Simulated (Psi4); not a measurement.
**Property calculation, with input and output: SiNH₂Br**

The run: property calculation of SiNH₂Br. Method and program: PBE0/def2-TZVPP, RKS, dispersion D4 (Psi4 1.11).

The geometry was optimised with PBE0/def2-TZVP.

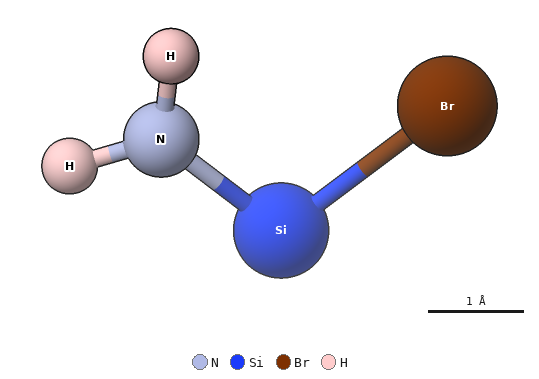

**Figure 1.** The structure as given in the input (ball-and-stick view, seen at a tilt). Bond lengths as drawn: Br–Si 2.28 Å, H–N 1.01 Å and N–Si 1.70 Å.

Summary:

```csv
quantity,value
outcome,converged
total energy,−2919.213104 hartree
dispersion energy,−0.003513 hartree
basis functions,149
HOMO,−7.08 eV
LUMO,−1.68 eV
dipole moment,2.89 D
hardware,"2 threads of Intel Xeon @ 2.50GHz (Skylake/Cascade Lake), 189 GiB of memory available, shared host"
wall time,82 s (CPU time 2 min)
peak memory,1.3 GiB
```

The input (job.dat):
```
memory 3.3 GB

molecule geom {
  0 1
  N
  Si 1 R2
  Br 2 R3 1 A3
  H 1 R4 2 A4 3 D4
  H 1 R5 4 A5 2 D5

  R2 = 1.700149
  R3 = 2.28045
  A3 = 98.17028
  R4 = 1.009517
  A4 = 126.12323
  D4 = 0.00061
  R5 = 1.009324
  A5 = 112.9861
  D5 = -179.99893
  symmetry c1
}

set basis def2-TZVPP
set scf_type df
set dft_radial_points 99
set dft_spherical_points 590

e_tot, wfn = energy("pbe0-d4", return_wfn=True)
oeprop(wfn, "DIPOLE", "MULLIKEN_CHARGES", "LOWDIN_CHARGES", "WIBERG_LOWDIN_INDICES")
```

Run as:
```bash
psi4 -n 2 job.dat job.out
```

What the program printed:
```
Psi4 1.11 release

   => Loading Basis Set <=

    Name: DEF2-TZVPP
    Role: ORBITAL
    Keyword: BASIS

   => PBE0-D4(BJ,EEQ)ATM: Empirical Dispersion <=

        a1 =       0.400856
        a2 =       5.029288
       alp =      16.000000
        s6 =       1.000000
        s8 =       1.200655
        s9 =       1.000000
        ga =       3.000000
        gc =       2.000000
        wf =       6.000000

         ---------------------------------------------------------
                                   SCF
                              RKS Reference
                        2 Threads,   3147 MiB Core
         ---------------------------------------------------------

  ==> Geometry <==

    Molecular point group: c1
    Full point group: C1

    Geometry (in Angstrom), charge = 0, multiplicity = 1:

       Center              X                  Y                   Z               Mass
    ------------   -----------------  -----------------  -----------------  -----------------
         N            0.000000137854     1.448911902769    -1.677533014375    14.003074004430
         SI           0.000000137854     1.448911902769     0.022615985625    27.976926534650
         BR           0.000000137854    -0.808391714601     0.346703291002    78.918337600000
         H           -0.000008543717     0.633473603446    -2.272667413659     1.007825032230
         H           -0.000007993193     2.315061798604    -2.195721488635     1.007825032230

  Running in c1 symmetry.

  Rotational constants: A =      0.62927  B =      0.09487  C =      0.08244 [cm^-1]
  Rotational constants: A =  18865.15859  B =   2844.13734  C =   2471.52658 [MHz]
  Nuclear repulsion =  211.566564478678771

  Charge       = 0
  Multiplicity = 1
  Electrons    = 58
  Nalpha       = 29
  Nbeta        = 29

  ==> Algorithm <==

  SCF Algorithm Type is DF.
  DIIS enabled.
  MOM disabled.
  Fractional occupation disabled.
  Guess Type is SAD.
  Energy threshold   = 1.00e-06
  Density threshold  = 1.00e-06
  Integral threshold = 1.00e-12

  ==> Primary Basis <==

  Basis Set: DEF2-TZVPP
    Blend: DEF2-TZVPP
    Number of shells: 53
    Number of basis functions: 149
    Number of Cartesian functions: 169
    Spherical Harmonics?: true
    Max angular momentum: 3

  ==> DFT Potential <==

   => LibXC <=

    Version 7.1.2

   => Composite Functional: PBE0-D4BJEEQATM <=

    PBE0-d4bjeeqatm Hyb-GGA Exchange-Correlation Functional

    Deriv               =              1
    GGA                 =           TRUE
    Meta                =          FALSE

    Exchange Hybrid     =           TRUE
    MP2 Hybrid          =          FALSE

   => Exchange Functionals <=

    0.7500   Perdew, Burke & Ernzerhof

   => Exact (HF) Exchange <=

    0.2500               HF

   => Correlation Functionals <=

    1.0000   Perdew, Burke & Ernzerhof

   => LibXC Density Thresholds  <==

    XC_HYB_GGA_XC_PBEH:  1.00E-15

   => Molecular Quadrature <=

    Radial Scheme          =       TREUTLER
    Pruning Scheme         =           NONE
    Nuclear Scheme         =       TREUTLER

    Blocking Scheme        =         OCTREE
    BS radius alpha        =              1
    Pruning alpha          =              1
    Radial Points          =             99
    Spherical Points       =            590
    Total Points           =         276703
    Total Blocks           =           2071
    Max Points             =            256
    Max Functions          =            147
    Weights Tolerance      =       1.00E-15

   => Loading Basis Set <=

    Name: (DEF2-TZVPP AUX)
    Role: JKFIT
    Keyword: DF_BASIS_SCF

  ==> Integral Setup <==

  DFHelper Memory: AOs need 0.088 GiB; user supplied 1.424 GiB.
  SCF_SUBTYPE=INCORE selected. In-core MEM_DF algorithm will be used.
  Using in-core AOs.

  ==> MemDFJK: Density-Fitted J/K Matrices <==

    J tasked:                   Yes
    K tasked:                   Yes
    wK tasked:                   No
    Memory [MiB]:              1458
    Algorithm:                 Core
    Schwarz Cutoff:           1E-12
    Mask sparsity (%):       3.7926
    Fitting Condition:        1E-10

   => Auxiliary Basis Set <=

  Basis Set: (DEF2-TZVPP AUX)
    Blend: DEF2-UNIVERSAL-JKFIT
    Number of shells: 135
    Number of basis functions: 507
    Number of Cartesian functions: 659
    Spherical Harmonics?: true
    Max angular momentum: 5

  Cached 100.0% of DFT collocation blocks in 0.881 [GiB].

  Minimum eigenvalue in the overlap matrix is 1.0569941035E-03.
  Reciprocal condition number of the overlap matrix is 1.6269998537E-04.
    Using symmetric orthogonalization.

  ==> Pre-Iterations <==

  SCF Guess: Superposition of Atomic Densities via on-the-fly atomic UHF (no occupation information).

   -------------------------
    Irrep   Nso     Nmo
   -------------------------
     A        149     149
   -------------------------
    Total     149     149
   -------------------------

  ==> Iterations <==

                           Total Energy        Delta E     RMS |[F,P]|

   @DF-RKS iter SAD: -2917.29657002447129   -2.91730e+03   0.00000e+00
   @DF-RKS iter   1: -2918.63830172120652   -1.34173e+00   1.14382e-02 ADIIS/DIIS
   @DF-RKS iter   2: -2918.08868320539386    5.49619e-01   1.26119e-02 ADIIS/DIIS
   @DF-RKS iter   3: -2919.13217046289128   -1.04349e+00   2.88396e-03 ADIIS/DIIS
   @DF-RKS iter   4: -2919.21166902876712   -7.94986e-02   4.21431e-04 ADIIS/DIIS
   @DF-RKS iter   5: -2919.21259799676909   -9.28968e-04   2.02690e-04 ADIIS/DIIS
   @DF-RKS iter   6: -2919.21306140658135   -4.63410e-04   5.64099e-05 DIIS
   @DF-RKS iter   7: -2919.21310201018559   -4.06036e-05   1.10065e-05 DIIS
   @DF-RKS iter   8: -2919.21310344618541   -1.43600e-06   2.36557e-06 DIIS
   @DF-RKS iter   9: -2919.21310351664215   -7.04567e-08   5.65699e-07 DIIS
  Energy and wave function converged.

  ==> Post-Iterations <==

   Electrons on quadrature grid:
      Ntotal   =   57.9999996435 ; deviation = -3.565e-07

    Orbital Energies [Eh]
    ---------------------

    Doubly Occupied:

       1A   -483.242283     2A    -66.285852     3A    -62.642867
       4A    -56.415101     5A    -56.413833     6A    -56.413391
       7A    -14.397713     8A     -8.762079     9A     -6.568917
      10A     -6.564718    11A     -6.563353    12A     -5.359771
      13A     -3.695145    14A     -3.693306    15A     -3.689137
      16A     -2.655436    17A     -2.654325    18A     -2.653250
      19A     -2.649780    20A     -2.649709    21A     -0.903253
      22A     -0.779401    23A     -0.541188    24A     -0.536621
      25A     -0.394918    26A     -0.341226    27A     -0.311109
      28A     -0.301363    29A     -0.260131

    Virtual:

      30A     -0.061903    31A     -0.001904    32A      0.031127
      33A      0.077607    34A      0.084553    35A      0.161414
      36A      0.174905    37A      0.187470    38A      0.201354
      39A      0.220689    40A      0.222300    41A      0.252413
      42A      0.256744    43A      0.284337    44A      0.295685
      45A      0.297365    46A      0.340475    47A      0.355448
      48A      0.387059    49A      0.417238    50A      0.438635
      51A      0.448766    52A      0.476932    53A      0.488085
      54A      0.513095    55A      0.548754    56A      0.598996
      57A      0.628184    58A      0.636863    59A      0.878820
      60A      0.884552    61A      0.914945    62A      0.927238
      63A      0.943153    64A      0.950986    65A      0.965632
      66A      0.988957    67A      1.002154    68A      1.044601
      69A      1.103496    70A      1.129538    71A      1.171876
      72A      1.172305    73A      1.217812    74A      1.226100
      75A      1.242758    76A      1.263537    77A      1.304613
      78A      1.367585    79A      1.378155    80A      1.418551
      81A      1.422856    82A      1.456860    83A      1.463685
      84A      1.522562    85A      1.543941    86A      1.552129
      87A      1.573775    88A      1.588181    89A      1.599591
      90A      1.606050    91A      1.631628    92A      1.645724
      93A      1.652993    94A      1.688105    95A      1.760839
      96A      1.826827    97A      1.900610    98A      1.943500
      99A      2.186884   100A      2.200676   101A      2.212262
     102A      2.547221   103A      2.597072   104A      2.951909
     105A      2.960248   106A      3.079062   107A      3.124036
     108A      3.286323   109A      3.333476   110A      3.408877
     111A      3.505401   112A      3.628014   113A      3.781354
     114A      3.860041   115A      3.882032   116A      3.908437
     117A      3.942962   118A      4.029667   119A      4.039752
     120A      4.071362   121A      4.093686   122A      4.131694
     123A      4.188431   124A      4.311180   125A      4.362647
     126A      4.372859   127A      4.388453   128A      4.412001
     129A      4.497514   130A      4.575648   131A      4.641394
     132A      4.673363   133A      4.842662   134A      4.852511
     135A      4.968624   136A      5.348346   137A      5.487429
     138A      5.582933   139A      5.672289   140A      5.674387
     141A      6.007765   142A      6.061141   143A      6.313004
     144A      6.424837   145A      6.464320   146A      6.707118
     147A      7.468752   148A     10.887982   149A     32.505251

    Final Occupation by Irrep:
              A
    DOCC [    29 ]
    NA   [    29 ]
    NB   [    29 ]

  @DF-RKS Final Energy: -2919.21310351664215

   => Energetics <=

    Nuclear Repulsion Energy =            211.5665644786787709
    One-Electron Energy =               -4481.7144261068078777
    Two-Electron Energy =                1441.0635446943972511
    DFT Exchange-Correlation Energy =     -90.1252733843714253
    Empirical Dispersion Energy =          -0.0035131985390365
    VV10 Nonlocal Energy =                  0.0000000000000000
    Total Energy =                      -2919.2131035166426045

Computation Completed

Properties will be evaluated at   0.000000,   0.000000,   0.000000 [a0]

Properties computed using the SCF density matrix

 Multipole Moments:

 ------------------------------------------------------------------------------------
     Multipole            Electronic (a.u.)      Nuclear  (a.u.)        Total (a.u.)
 ------------------------------------------------------------------------------------

 L = 1.  Multiply by 2.5417464519 to convert [e a0] to [Debye]
 Dipole X            :          0.0000073           -0.0000167           -0.0000093
 Dipole Y            :         -8.9734310            9.6035416            0.6301106
 Dipole Z            :          6.1602563           -7.1051454           -0.9448891
 Magnitude           :                                                    1.1357178

 ------------------------------------------------------------------------------------

	total time  =         78 seconds =       1.30 minutes

Properties will be evaluated at   0.000000,   0.000000,   0.000000 [a0]
OEProp: No title given, name of density matrix used for the following properties is 'SCF density'

 Multipole Moments:

 ------------------------------------------------------------------------------------
     Multipole            Electronic (a.u.)      Nuclear  (a.u.)        Total (a.u.)
 ------------------------------------------------------------------------------------

 L = 1.  Multiply by 2.5417464519 to convert [e a0] to [Debye]
 Dipole X            :          0.0000073           -0.0000167           -0.0000093
 Dipole Y            :         -8.9734310            9.6035416            0.6301106
 Dipole Z            :          6.1602563           -7.1051454           -0.9448891
 Magnitude           :                                                    1.1357178

 ------------------------------------------------------------------------------------
  Mulliken Charges: (a.u.)
   Center  Symbol    Alpha    Beta     Spin     Total
       1     N     3.67717  3.67717  0.00000 -0.35434
       2    SI     6.85560  6.85560  0.00000  0.28880
       3    BR    17.64200 17.64200  0.00000 -0.28400
       4     H     0.41213  0.41213  0.00000  0.17575
       5     H     0.41310  0.41310  0.00000  0.17379

   Total alpha = 29.00000, Total beta = 29.00000, Total charge = -0.00000

  Lowdin Charges: (a.u.)
   Center  Symbol    Alpha    Beta     Spin     Total
       1     N     3.44467  3.44467  0.00000  0.11066
       2    SI     7.03249  7.03249  0.00000 -0.06498
       3    BR    17.46481 17.46481  0.00000  0.07038
       4     H     0.53013  0.53013  0.00000 -0.06026
       5     H     0.52790  0.52790  0.00000 -0.05580

  Total alpha = 29.00000, Total beta = 29.00000, Total charge = -0.00000

  Wiberg Bond Indices using Orthogonal Lowdin Orbitals:

  Irrep: 1 Size: 5 x 5

                 1                   2                   3                   4                   5

    1     0.00000000000000     1.71151342486768     0.11505003898879     1.12066877973931     1.12939032654703
    2     1.71151342486768     0.00000000000000     1.79376730496954     0.19721862901835     0.19190736747209
    3     0.11505003898879     1.79376730496954     0.00000000000000     0.02748027452246     0.02068760389589
    4     1.12066877973931     0.19721862901835     0.02748027452246     0.00000000000000     0.12772327636395
    5     1.12939032654703     0.19190736747209     0.02068760389589     0.12772327636395     0.00000000000000

  Atomic Valences:

 #  #
 Irrep: 1
      1:    4.076622570142805
      2:    3.894406726327655
      3:    1.956985222376678
      4:    1.473090959644072
      5:    1.469708574278957

    Psi4 run time: 0:01:18.04
```

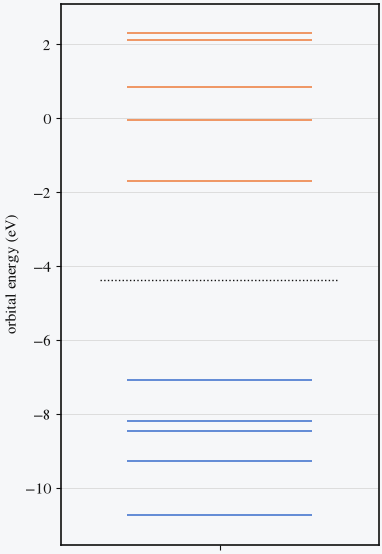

**Figure 2.** Orbital energies near the frontier; the dotted line parts filled from empty levels, and levels within 0.02 eV of each other stand side by side. Highest filled −7.08 eV, lowest empty −1.68 eV, 5.40 eV apart.
